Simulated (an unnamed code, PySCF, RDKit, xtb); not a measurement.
# Solving CH2BrO+, step by step, part 2 of 2

Only the formula CH2BrO+ is given (charge +1). Aim: find the structure of lowest free energy at 400 K, then its properties.

xtb, the unnamed code and PySCF; isolated molecules. Earlier steps stand in the parts before.

## (13) Frequencies after a tight-binding relaxation (GFN2-xTB)

start.xyz reads:

```xyz
5
c643
C      0.440020    -0.363869     0.741176
Br    -1.156391    -1.001480     0.228742
O      0.654147     0.785228     1.197695
H      1.326509    -1.013744     0.659666
H     -0.127035     1.376115     1.276331
```

Command:

```sh
xtb start.xyz --gfn 2 --ohess tight --chrg 1
```

What it wrote (excerpt; [...] marks lines left out):

```text
* xtb version 6.7.1
[...]
          :  # basis functions                  20          :
[...]
          :  # electrons                        18          :
[...]
          :  Hamiltonian                  GFN2-xTB          :
[...]
          :  net charge                          1          :
          :  unpaired electrons                  0          :
[...]
   *** convergence criteria satisfied after 14 iterations ***
[...]
   *** GEOMETRY OPTIMIZATION CONVERGED AFTER 9 ITERATIONS ***
[...]
   *** convergence criteria satisfied after 3 iterations ***
[...]
         ::                     SUMMARY                     ::
         :::::::::::::::::::::::::::::::::::::::::::::::::::::
         :: total energy             -10.775852990484 Eh    ::
         :: gradient norm              0.000032106410 Eh/a0 ::
         :: HOMO-LUMO gap              2.701329038257 eV    ::
         ::.................................................::
         :: SCC energy               -10.844436094038 Eh    ::
         :: -> isotropic ES            0.139213883914 Eh    ::
         :: -> anisotropic ES         -0.005342625962 Eh    ::
         :: -> anisotropic XC          0.002769304550 Eh    ::
         :: -> dispersion             -0.001562774907 Eh    ::
         :: repulsion energy           0.068583103553 Eh    ::
         :: add. restraining           0.000000000000 Eh    ::
         :: total charge               1.000000000000 e     ::
         :::::::::::::::::::::::::::::::::::::::::::::::::::::
[...]
         9        2.0000           -0.6856436             -18.6573 (HOMO)
        10                         -0.5863723             -15.9560 (LUMO)
[...]
     #   Z          covCN         q      C6AA      α(0)
     1   6 C        2.699     0.239    23.002     7.850
     2  35 Br       0.961     0.208   179.322    21.591
     3   8 O        1.697    -0.097    15.801     5.367
     4   1 H        0.924     0.225     0.980     1.548
     5   1 H        0.801     0.425     0.442     1.044
[...]
          | TOTAL ENERGY              -10.775852990497 Eh   |
          | TOTAL ENTHALPY            -10.742845253847 Eh   |
          | TOTAL FREE ENERGY         -10.773839002304 Eh   |
          | GRADIENT NORM               0.000033636161 Eh/α |
[...]
```

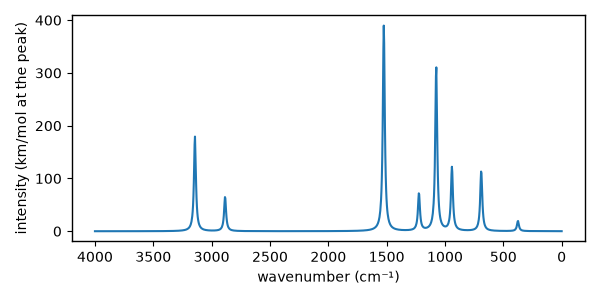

Harmonic infrared spectrum, unscaled, lines broadened by 10 cm⁻¹.

## (14) Electronic excitations (TD-CAM-B3LYP/def2-SVPD)

An in-house driver calls PySCF's response routines at TD-CAM-B3LYP/def2-SVPD; it has no typed input.

What it wrote:

```text
coarse grid: 22640 points
cycle   1  E = -2687.9256106470  dE = -1.774e-01  |g| = 6.716e-01  |ddm| = 2.683e+00
cycle   2  E = -2687.8605619798  dE =  6.505e-02  |g| = 9.358e-01  |ddm| = 1.388e+00
cycle   3  E = -2688.0399427655  dE = -1.794e-01  |g| = 8.667e-02  |ddm| = 7.961e-01
cycle   4  E = -2688.0409021578  dE = -9.594e-04  |g| = 3.641e-02  |ddm| = 1.073e-01
cycle   5  E = -2688.0411051093  dE = -2.030e-04  |g| = 1.497e-02  |ddm| = 4.037e-02
cycle   6  E = -2688.0411549432  dE = -4.983e-05  |g| = 2.887e-03  |ddm| = 1.720e-02
cycle   7  E = -2688.0411567517  dE = -1.809e-06  |g| = 5.093e-04  |ddm| = 3.934e-03
final grid: 46240 points
cycle   8  E = -2688.0411463365  dE = -7.496e-08  |g| = 4.331e-04  |ddm| = 1.460e-03
cycle   9  E = -2688.0411463119  dE =  2.462e-08  |g| = 6.107e-04  |ddm| = 8.632e-04
cycle  10  E = -2688.0411463857  dE = -7.382e-08  |g| = 4.417e-05  |ddm| = 4.728e-04
cycle  11  E = -2688.0411463864  dE = -7.067e-10  |g| = 2.320e-05  |ddm| = 8.311e-05
converged SCF energy = -2688.0411463864

Static polarisability (au): isotropic 32.889, principal 23.556 29.763 45.349

Singlet excitations
state   eV       nm        f      main configurations
  1   4.5224    274.2   0.00000   H->L 1.00
  2   5.9121    209.7   0.13299   H-1->L 0.94
  3   6.4481    192.3   0.00010   H-2->L 0.99
  4   7.4654    166.1   0.00691   H->L+1 0.92
  5   7.7735    159.5   0.00106   H-1->L+1 0.95
  6   9.4370    131.4   0.04835   H->L+2 0.82
  7   9.6371    128.7   0.01565   H-1->L+2 0.93
  8  10.2731    120.7   0.00105   H-4->L 0.85, H-5->L 0.13

Triplet excitations (Tamm-Dancoff, eV): 4.2210 4.2752 5.8270
```

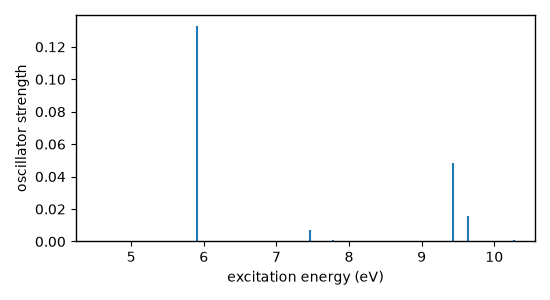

Vertical excitations as sticks.

The roots found:

```tsv
excited state	energy (eV)	strength
1	4.522	0.0000
2	5.912	0.1330
3	6.448	0.0001
4	7.465	0.0069
5	7.774	0.0011
6	9.437	0.0483
7	9.637	0.0157
8	10.273	0.0010
```

## (15) NMR shieldings (GIAO PBE0/pcSseg-1)

An in-house driver calls PySCF's response routines at GIAO PBE0/pcSseg-1; it has no typed input.

What it wrote:

```text
coarse grid: 22640 points
cycle   1  E = -2687.5513350000  dE = -3.520e-01  |g| = 9.109e-01  |ddm| = 2.096e+00
cycle   2  E = -2687.4141654025  dE =  1.372e-01  |g| = 1.120e+00  |ddm| = 9.798e-01
cycle   3  E = -2687.6241961145  dE = -2.100e-01  |g| = 3.135e-01  |ddm| = 6.946e-01
cycle   4  E = -2687.6403653349  dE = -1.617e-02  |g| = 6.173e-02  |ddm| = 1.669e-01
cycle   5  E = -2687.6407312070  dE = -3.659e-04  |g| = 2.963e-02  |ddm| = 5.427e-02
cycle   6  E = -2687.6409473913  dE = -2.162e-04  |g| = 4.689e-03  |ddm| = 2.971e-02
cycle   7  E = -2687.6409516962  dE = -4.305e-06  |g| = 5.762e-04  |ddm| = 5.043e-03
final grid: 46240 points
cycle   8  E = -2687.6409609186  dE = -2.593e-08  |g| = 5.167e-04  |ddm| = 1.083e-03
cycle   9  E = -2687.6409608887  dE =  2.988e-08  |g| = 6.491e-04  |ddm| = 1.069e-03
cycle  10  E = -2687.6409609616  dE = -7.288e-08  |g| = 1.270e-04  |ddm| = 6.428e-04
cycle  11  E = -2687.6409609654  dE = -3.804e-09  |g| = 1.858e-05  |ddm| = 1.090e-04
cycle  12  E = -2687.6409609655  dE = -7.731e-11  |g| = 6.323e-06  |ddm| = 1.592e-05
converged SCF energy = -2687.6409609655

GIAO shielding tensors (ppm)
atom      isotropic    diamagn.    paramagn.     s11        s22        s33       span
  0 C      -55.369     250.018    -305.388   -203.918    -63.971    101.782    305.700
  1 Br    1168.568    3120.186   -1951.618    181.795   1565.500   1758.409   1576.614
  2 O      -53.160     385.872    -439.032   -352.159    -41.056    233.735    585.894
  3 H       20.856      24.519      -3.663     16.535     17.482     28.552     12.017
  4 H       18.748      27.769      -9.021     15.966     17.121     23.157      7.191
```

Isotropic shieldings, averaged over atoms that the bond graph makes equivalent (absolute, not shifts; non-relativistic, which misses 10 ppm and more beside bromine and heavier atoms):

```tsv
atoms	shielding (ppm)
C1	-55.4
Br2	1168.6
O3	-53.2
H4	20.86
H5	18.75
```

## (16) One electron fewer at the same geometry (PBE0/def2-TZVPD)

input.yaml reads:

```yaml
basis:
  gaussian:
    orbitals: def2-TZVPD
crystal:
  periodic: [false, false, false]
  atoms:
    - {symbol: C, position_ang: [0.440020, -0.363869, 0.741176]}
    - {symbol: Br, position_ang: [-1.156391, -1.001480, 0.228742]}
    - {symbol: O, position_ang: [0.654147, 0.785228, 1.197695]}
    - {symbol: H, position_ang: [1.326509, -1.013744, 0.659666]}
    - {symbol: H, position_ang: [-0.127035, 1.376115, 1.276331]}
total_charge: 2
magnetization:
  spin_polarized: true
  initial_magnetization: 1
hamiltonian:
  xc: pbe0
```

Command:

```sh
dft run input.yaml --threads 1 --pin off --max-ram 2610MiB --events-out events.jsonl --progress --plain --runs-dir runs
```

What it wrote:

```text
Warning: RAYON_NUM_THREADS=1 ignored (pool sized by the plan → 1); use --threads N
[... 2 set-up lines as earlier in the session ...]
  parameter a = 0.25
  parameter kappa = 0.804
  parameter beta = 0.06672455060314922
  exchange = (1 - a)*pbe_x(kappa = kappa, mu = beta*pi^2/3) + a*exact_x
  correlation = pbe_c(beta = beta)
932 factors; their error is unknown
mean field evaluation 1: about -73084.8434 eV, gradient 9.7e1 eV
mean field evaluation 2: about -72801.2232 eV, gradient 2.2e2 eV
mean field evaluation 4: about -73116.8278 eV, gradient 4.8e1 eV
mean field evaluation 8: about -73125.2203 eV, gradient 6.8e-2 eV
mean field evaluation 16: about -73125.5391 eV, gradient 3.4e-4 eV
mean field -73125.53909552 eV, -2687.3139954897 hartree, gradient 1.8e-5 eV, S^2 0.754191; 2 other end points of the search recorded, 0 dependent functions left out
reference -73125.53911905 eV, -2687.3139963543 hartree; 25, 24 occupied and 127, 128 virtual orbitals, 932 factors
Total energy: -73125.53911905 eV, -2687.3139963543 hartree
```

Wall time 34 s (1 thread of Intel Xeon at 2.50GHz (Skylake/Cascade Lake), shared host).

Difference from the parent: 18.15 eV.

## (17) One electron more at the same geometry (PBE0/def2-TZVPD)

Edit input.yaml of step 16 so:

```diff
@@ -11,3 +11,2 @@
     - {symbol: H, position_ang: [-0.127035, 1.376115, 1.276331]}
-total_charge: 2
 magnetization:
@@ -17 +16,3 @@
   xc: pbe0
+scf:
+  lower_state_search: off
```

Command:

```sh
dft run input.yaml --threads 1 --pin off --max-ram 2610MiB --events-out events.jsonl --progress --plain --runs-dir runs
```

What it wrote (excerpt; [...] marks lines left out):

```text
Warning: RAYON_NUM_THREADS=1 ignored (pool sized by the plan → 1); use --threads N
[... 2 set-up lines as earlier in the session ...]
[...]
932 factors; their error is unknown
[...]
mean field -73150.61000872 eV, -2688.2353345563 hartree, gradient 9.0e-6 eV, S^2 0.755379; 0 other end points of the search recorded, 0 dependent functions left out
reference -73150.61004876 eV, -2688.2353360276 hartree; 26, 25 occupied and 126, 127 virtual orbitals, 932 factors
Total energy: -73150.61004876 eV, -2688.2353360276 hartree
Checks for a lower state left out: stability, starts, cluster_reference, orbital_swaps, neighbouring_geometries, increment
```

Wall time 11 s (1 thread of Intel Xeon at 2.50GHz (Skylake/Cascade Lake), shared host).

Parent less the species with the added electron: 6.92 eV.

## (18) The triplet at the same geometry (PBE0/def2-TZVPD)

input.yaml reads:

```yaml
crystal:
  periodic: [false, false, false]
  atoms:
    - {symbol: C, position_ang: [0.440020, -0.363869, 0.741176]}
    - {symbol: Br, position_ang: [-1.156391, -1.001480, 0.228742]}
    - {symbol: O, position_ang: [0.654147, 0.785228, 1.197695]}
    - {symbol: H, position_ang: [1.326509, -1.013744, 0.659666]}
    - {symbol: H, position_ang: [-0.127035, 1.376115, 1.276331]}
basis:
  gaussian: {orbitals: def2-TZVPD}
total_charge: 1
magnetization: {spin_polarized: true, initial_magnetization: 2}
hamiltonian: {xc: {name: PBE0}}
```

Command:

```sh
dft run input.yaml --threads 1 --pin off --max-ram 2610MiB --events-out events.jsonl --progress --plain --runs-dir runs
```

What it wrote (excerpt; [...] marks lines left out):

```text
Warning: RAYON_NUM_THREADS=1 ignored (pool sized by the plan → 1); use --threads N
[... 7 set-up lines as earlier in the session ...]
932 factors; their error is unknown
mean field evaluation 1: about -73119.7022 eV, gradient 6.8e1 eV
mean field evaluation 2: about -72994.7205 eV, gradient 1.6e2 eV
mean field evaluation 4: about -73137.6704 eV, gradient 2.0e1 eV
mean field evaluation 8: about -73139.0312 eV, gradient 5.8e-2 eV
mean field evaluation 16: about -73139.3557 eV, gradient 3.3e-4 eV
mean field evaluation 32: about -73139.3595 eV, gradient 2.5e-2 eV
mean field evaluation 64: about -73139.1218 eV, gradient 1.5e0 eV
mean field -73139.36335897 eV, -2687.8220278012 hartree, gradient 3.9e-6 eV, S^2 2.007903; 5 other end points of the search recorded, 0 dependent functions left out
reference -73139.36338820 eV, -2687.8220288752 hartree; 26, 24 occupied and 126, 128 virtual orbitals, 932 factors
Total energy: -73139.36338820 eV, -2687.8220288752 hartree
```

Run time: 1.8 min. Hardware: 1 thread of Intel Xeon at 2.50GHz (Skylake/Cascade Lake), shared host; peak memory 0.57 GiB.

It lies 4.33 eV above the singlet.

## (19) Stability of the closed-shell solution (PBE0/def2-SVP)

run.py reads:

```python
# O[CH+]Br
from pyscf import gto, dft

mol = gto.M(
    atom='''
C        0.440020      -0.363869       0.741176
Br      -1.156391      -1.001480       0.228742
O        0.654147       0.785228       1.197695
H        1.326509      -1.013744       0.659666
H       -0.127035       1.376115       1.276331
''',
    max_memory=1860,
    basis='def2-svp',
    verbose=3,
    charge=1,
    spin=0,
)

mf = dft.RKS(mol, xc='pbe0')
mf = mf.density_fit(auxbasis='def2-universal-jkfit')
mf.grids.level = 3
mf.max_cycle = 100
mf.kernel()
if not mf.converged:
    mf = mf.newton().run(mf.mo_coeff, mf.mo_occ)

energy = mf.e_tot
print('E = %.10f Eh' % energy)
mo_i, mo_e, stable_i, stable_e = mf.stability(internal=True, external=True, return_status=True)
print('stable: internal', stable_i, 'external', stable_e)
```

Command:

```sh
OMP_NUM_THREADS=1 python run.py
```

What it wrote:

```text
converged SCF energy = -2687.53376396274
E = -2687.5337639627 Eh
<class 'pyscf.df.df_jk.DFRKS'> wavefunction is stable in the internal stability analysis
<class 'pyscf.df.df_jk.DFRKS'> wavefunction is stable in the real -> complex stability analysis
<class 'pyscf.df.df_jk.DFRKS'> wavefunction is stable in the RHF/RKS -> UHF/UKS stability analysis
stable: internal True external True
```

## (20) Results

What follows sums up all 2 parts.

| quantity | value |
| --- | --- |
| lowest structure found | O[CH+]Br, singlet, Cs |
| next finalist | O[CH+]Br, singlet, 1.0 kcal/mol higher in G |
| share at equilibrium, among the finalists | 77.6 % |
| funnel | 10 starts, 9 minima at GFN2-xTB, 7 screening runs, 3 relaxed, 2 ranked |
| harmonic wavenumbers, lowest and highest (PBE0-D3(BJ)/def2-SVP) | 405 and 3638 cm⁻¹ |
| rotational constants, same geometry | 2.063, 0.1398, 0.131 cm⁻¹ |
| HOMO energy (PBE0/def2-TZVPD) | -15.45 eV |
| LUMO energy (PBE0/def2-TZVPD) | -9.24 eV |
| HOMO–LUMO gap (PBE0/def2-TZVPD) | 6.21 eV |
| lowest excitation (TD-CAM-B3LYP/def2-SVPD) | 4.52 eV (f = 0.000) |
| strongest of the states computed, same level | 5.91 eV (f = 0.133) |
| lowest triplet excitation, same level, Tamm-Dancoff | 4.22 eV |
| vertical ionisation energy | 18.15 eV |
| vertical recombination energy (electron added) | 6.92 eV |
| vertical triplet less singlet | +4.33 eV |

**Reading.** The search ends on `O[CH+]Br`. The next finalist is drawn with the same bonds. At 1.0 kcal/mol the two aren't resolved. GFN2-xTB, HF/STO-3G, r2SCAN-D4/def2-SVP, PBE0-D3(BJ)/def2-SVP, HF/def2-TZVPP and MP2/def2-TZVPP already put its bonding pattern lowest among the structures in one piece. The search is not exhaustive (a finite list of starts, one conformer a finalist), so a lower isomer can't be ruled out.
